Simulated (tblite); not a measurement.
## Run report: C₃H₆Cl₂, molecular dynamics

C₃H₆Cl₂, SMILES CCC(Cl)Cl, computed with GFN2-xTB Langevin dynamics, gas phase (tblite 0.8.0).

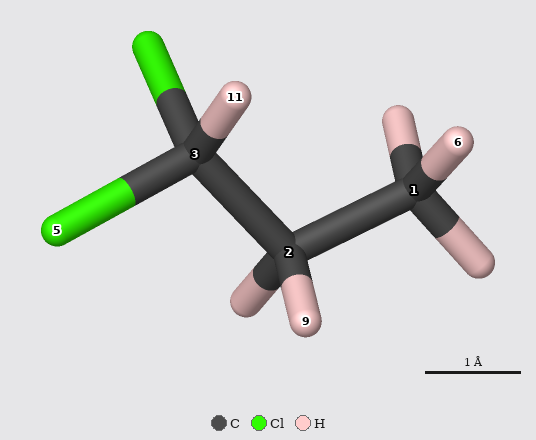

Fig. 1: The input geometry (stick view, seen at a tilt; atoms are numbered from 1 in the order of the input).

## Key numbers

- outcome: finished
- mean temperature over the second half: 660 K
- trajectory: 25 frames kept, 12600 fs
- hardware: 1 CPU thread, shared host
- wall time: 29 s
- peak memory: 0.4 GiB

## Input file
```
{"job": {"dt": 1.5, "steps": 8000, "equilibration": 400, "friction": 0.005, "h_mass": 4.0, "temperature": 600, "xc": "GFN2-xTB", "basis": "xTB", "kind": "md"}, "charge": 0, "multiplicity": 1}
C     -1.276913     0.312987    -0.275015
C     -0.119670    -0.598731     0.116675
C      1.212665     0.121029     0.023004
Cl     1.314795     1.435390     1.218609
Cl     2.556849    -1.014640     0.304663
H     -1.157627     0.666867    -1.296295
H     -1.325968     1.173677     0.386245
H     -2.214515    -0.231254    -0.205209
H     -0.082822    -1.460807    -0.552781
H     -0.257858    -0.964561     1.135392
H      1.372762     0.570727    -0.959141
```

The first line tells a small driver script what to run in tblite; the rest is the geometry in Å.

Launched with:
```bash
OMP_NUM_THREADS=1 python <driver script> task.json out
```

## The program's output
```
t/fs     T/K   E - E0/eV
     0.0    470.6     0.0000
   525.0   1058.6     0.4334
  1050.0    318.8     0.6488
  1575.0    632.2     0.5721
  2100.0    611.6     0.8068
  2625.0    697.9     0.8085
  3150.0    606.0     0.5791
  3675.0    433.9     0.6947
  4200.0    791.0     0.6432
  4725.0    514.3     0.9159
  5250.0    528.8     0.7588
  5775.0    864.9     0.4469
  6300.0    693.1     0.9517
  6825.0    486.5     0.8996
  7350.0    695.3     0.5791
  7875.0    822.3     0.5672
  8400.0    455.0     0.7642
  8925.0    725.0     0.7401
  9450.0    689.1     1.1969
  9975.0    656.8     0.7275
 10500.0    788.7     0.7063
 11025.0    499.1     0.5382
 11550.0    834.3     0.8578
 12075.0    670.4     0.6485
 12600.0    562.9     0.7669
```

## Trajectory as extended XYZ (Å, eV, eV/Å), 9 of the 25 frames kept, from step=0 to step=8400
```
11
Properties=species:S:1:pos:R:3:forces:R:3 step=0 time_fs=0.0 energy=-505.71782 temperature=470.6
C    -1.2769    0.3130   -0.2750    0.0000   0.0000   0.0000
C    -0.1197   -0.5987    0.1167    0.0010   0.0000   0.0000
C     1.2127    0.1210    0.0230    0.0000   0.0020   0.0010
Cl    1.3148    1.4354    1.2186   -0.0010  -0.0010  -0.0020
Cl    2.5568   -1.0146    0.3047    0.0010  -0.0020  -0.0010
H    -1.1576    0.6669   -1.2963    0.0000  -0.0010   0.0000
H    -1.3260    1.1737    0.3862    0.0000   0.0000   0.0010
H    -2.2145   -0.2313   -0.2052    0.0000   0.0000   0.0000
H    -0.0828   -1.4608   -0.5528    0.0000   0.0000  -0.0010
H    -0.2579   -0.9646    1.1354   -0.0010   0.0010   0.0010
H     1.3728    0.5707   -0.9591    0.0010   0.0010   0.0010
11
Properties=species:S:1:pos:R:3:forces:R:3 step=1050 time_fs=1575.0 energy=-505.14569 temperature=632.2
C     0.2486   -0.6238    0.4572   -2.2520  -0.3000   0.0230
C     1.5798   -0.7667    1.0760    1.5150  -0.6420   2.0350
C     1.7600    0.2981    2.2176    0.1490  -0.5350  -0.2360
Cl    0.6073    0.0725    3.5540   -0.1530   0.0350  -0.3330
Cl    3.3735    0.3688    3.0257   -0.1070  -0.3000  -0.4930
H     0.2989   -1.3811   -0.3524   -0.7950   0.9660   0.0820
H     0.1093    0.4194    0.1779   -0.1180  -0.2610  -0.7300
H    -0.6875   -0.8346    1.1314    1.9610  -0.0120  -0.9290
H     2.3921   -0.5025    0.3670   -0.4650  -0.4720   0.2160
H     1.6448   -1.8853    1.3762    0.5040   1.9090   0.0960
H     1.6461    1.3034    1.7711   -0.2400  -0.3880   0.2700
11
Properties=species:S:1:pos:R:3:forces:R:3 step=2100 time_fs=3150.0 energy=-505.13871 temperature=606.0
C     0.4396   -2.6408    0.5644   -0.2400   0.5170   0.4140
C    -0.3577   -2.8557    1.8249   -1.6050  -0.0710   0.3330
C    -0.5654   -1.5682    2.6279    1.8070   1.3480  -0.8770
Cl   -1.2578   -0.3570    1.5180   -0.6220   0.3820  -0.1030
Cl   -1.4387   -1.4686    4.1546   -0.1060  -0.6530  -0.1170
H     0.2787   -1.7040    0.1269   -0.6020   1.8450  -0.3240
H     0.1969   -3.2558   -0.2567   -0.0050  -1.5020  -0.3200
H     1.4492   -2.6082    0.8321    1.7020  -0.5490   0.0370
H     0.1619   -3.5062    2.4799    0.5220  -0.9020   0.6060
H    -1.3086   -3.3431    1.5564    0.0300   0.3650   0.2950
H     0.4561   -1.0921    2.8209   -0.8820  -0.7790   0.0570
11
Properties=species:S:1:pos:R:3:forces:R:3 step=3150 time_fs=4725.0 energy=-504.80188 temperature=514.3
C    -1.3559   -1.3304    4.4395   -2.2780  -0.7170   0.0430
C    -2.0207   -1.3693    2.9340   -0.3540   0.7060   3.8890
C    -2.9962   -2.5250    2.8909   -2.4400  -0.2140   0.8000
Cl   -4.1106   -2.4898    1.4404    0.8590  -0.1030  -0.4370
Cl   -2.1778   -4.1069    3.1438   -0.1250   0.5600  -0.4790
H    -0.3828   -1.7608    4.5900    0.3600   0.2370  -0.5980
H    -2.0023   -1.9353    5.1472    0.4120   0.3590  -0.9540
H    -1.4638   -0.3336    4.8785    0.5650  -0.1080  -0.5150
H    -1.2958   -1.5807    2.2158    1.1970   0.1800  -1.0920
H    -2.4402   -0.3204    2.9082   -0.0150  -1.4860  -0.7380
H    -3.9036   -2.5824    3.5965    1.8200   0.5860   0.0810
11
Properties=species:S:1:pos:R:3:forces:R:3 step=4200 time_fs=6300.0 energy=-504.76608 temperature=693.1
C    -0.3574   -2.2534    1.0628   -0.3890   2.2630  -0.6970
C    -1.7774   -2.0697    1.7237   -0.0520   1.2990   1.7820
C    -2.0828   -0.4967    1.9451   -0.5580  -0.9370  -0.4740
Cl   -3.8222   -0.0052    1.2788    1.5650  -0.6600   0.9960
Cl   -1.8332    0.0040    3.6824   -0.3980  -0.3570  -1.4370
H     0.5006   -2.0977    1.7080   -0.3370   0.2110   0.6120
H    -0.2105   -1.4162    0.2330   -0.5720  -1.7090   1.4410
H    -0.1473   -3.1960    0.6008   -0.6460  -0.5200  -0.2410
H    -1.9925   -2.5151    2.7975    1.1040   0.4630  -2.0220
H    -2.5724   -2.4877    1.1147    0.1850   0.0900  -0.3350
H    -1.4711    0.1351    1.2956    0.0970  -0.1420   0.3750
11
Properties=species:S:1:pos:R:3:forces:R:3 step=5250 time_fs=7875.0 energy=-505.15067 temperature=822.3
C    -3.3551    3.5549    4.0293    1.1040  -1.1870  -1.6320
C    -2.4566    3.5618    2.7417   -2.3670  -2.3310  -0.6360
C    -1.4369    4.5645    2.8357    0.4460   2.6020  -2.2730
Cl   -0.4485    4.4113    4.1642    1.3470  -0.2280   1.1590
Cl   -0.4475    4.5946    1.1686   -0.4660  -0.1010   1.2380
H    -2.7076    3.0081    4.6847   -0.3040  -0.3110   0.9660
H    -4.2885    3.0179    3.8378    0.2850   0.4040   0.2170
H    -3.4469    4.5407    4.3807   -0.6430   1.0140   0.3960
H    -3.0511    3.6327    1.8077    0.1300   0.5160   0.4870
H    -2.0165    2.5651    2.6531    0.1850  -0.0990   0.1230
H    -1.8809    5.5834    2.8329    0.2820  -0.2790  -0.0440
11
Properties=species:S:1:pos:R:3:forces:R:3 step=6300 time_fs=9450.0 energy=-504.52091 temperature=689.1
C     0.2539    2.9513    3.8686   -2.0110  -1.0650   1.2350
C    -0.2053    3.3921    2.5043    2.1130   0.6570  -1.4150
C    -0.2902    4.9059    2.2160   -1.6380   1.1900  -0.0770
Cl    0.1929    5.6725    0.5044    0.2820  -1.4160   1.8840
Cl   -2.0069    5.7197    2.2311    0.7650  -1.2080   0.3950
H     0.1041    1.8562    4.0207    0.3560   0.5970  -0.6540
H    -0.3202    3.3354    4.6805   -0.7570   0.7490   0.5730
H     1.2358    3.1945    4.0852    1.9480   0.4010   0.1260
H    -1.0616    2.8189    2.2216   -0.4230   0.0030  -0.5480
H     0.7412    3.0855    1.9791   -1.2210   0.0690  -0.7710
H     0.1203    5.4549    3.0743    0.5870   0.0240  -0.7470
11
Properties=species:S:1:pos:R:3:forces:R:3 step=7350 time_fs=11025.0 energy=-505.17963 temperature=499.1
C    -1.2435    3.5350   -0.3456   -2.4720  -0.0610  -0.2150
C    -2.6115    4.0658   -1.0032    1.9190  -1.6650  -0.9120
C    -3.0712    5.3712   -0.4811    0.7350   0.5390  -0.7350
Cl   -4.3651    6.0559   -1.4714   -0.3340   0.1820  -0.3190
Cl   -3.5683    5.2433    1.1374   -0.7870  -0.3480   1.7700
H    -1.5423    2.7811    0.4312    0.7470   0.3450  -1.1160
H    -0.7800    4.3290    0.1854    0.5580   0.6210   0.1980
H    -0.6564    3.2206   -1.2064    0.1920  -0.4580   0.8010
H    -3.3557    3.3178   -0.8700   -0.8290  -0.6180   0.5280
H    -2.4466    3.9906   -2.1031   -0.1040   0.9560   0.5340
H    -2.2590    6.0815   -0.4193    0.3760   0.5080  -0.5350
11
Properties=species:S:1:pos:R:3:forces:R:3 step=8400 time_fs=12600.0 energy=-504.95093 temperature=562.9
C    -2.6671    2.4040    1.9493    2.8410  -1.3580  -0.4780
C    -2.8159    2.1650    0.4599    0.0690  -0.0110  -1.7090
C    -4.2848    2.3116   -0.0105    0.5260   3.2330   2.3000
Cl   -4.4029    2.7962   -1.6811    0.0850   0.5400  -0.7250
Cl   -5.2336    0.9524    0.1879   -1.0150  -2.0360   0.5150
H    -3.3034    1.6417    2.3901    0.3500   0.2760   0.6900
H    -2.8402    3.4047    2.3148   -0.3070   0.0050  -0.2340
H    -1.4925    2.1899    2.1043   -2.5920   0.2580   0.3200
H    -2.4961    1.1429    0.1378   -0.1200   0.5120   0.6380
H    -2.1522    2.8346   -0.1439   -0.6760  -0.1330   0.4840
H    -4.7715    3.1537    0.7315    0.8380  -1.2850  -1.8010
```

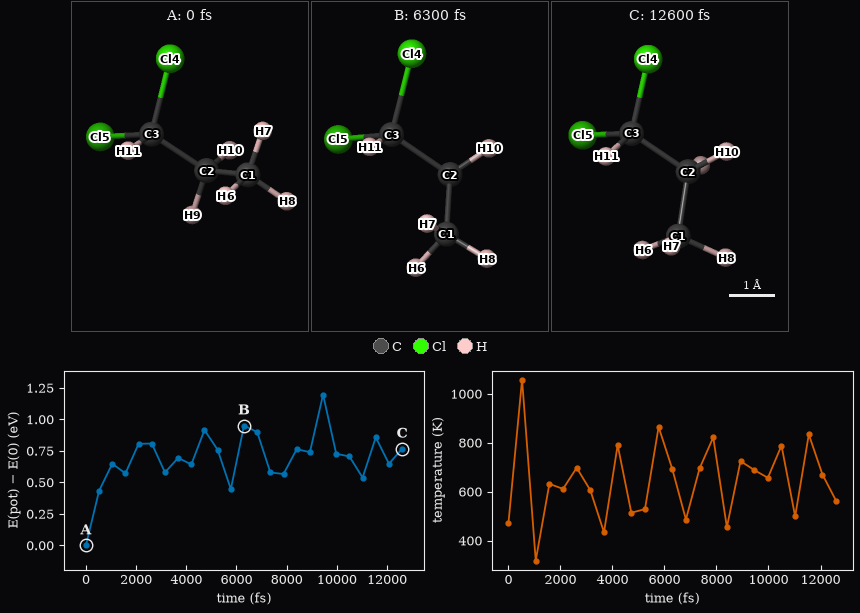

Fig. 2: Frames of the molecular dynamics (ball-and-stick, seen at a tilt) above the curves, on which the letters mark them. The trajectory kept here has 25 frames over 12600 fs. The temperature starts at 471 K, ranges from 319 to 1059 K and averages 660 K over the second half. The potential energy ends 0.767 eV above its first value. After an unweighted best fit of the last frame on the first, the root-mean-square displacement is 0.91 Å, and Cl4 has moved furthest (1.61 Å).

Hardware used: one thread of Intel Xeon 6985P-C. The machine was shared with other jobs.
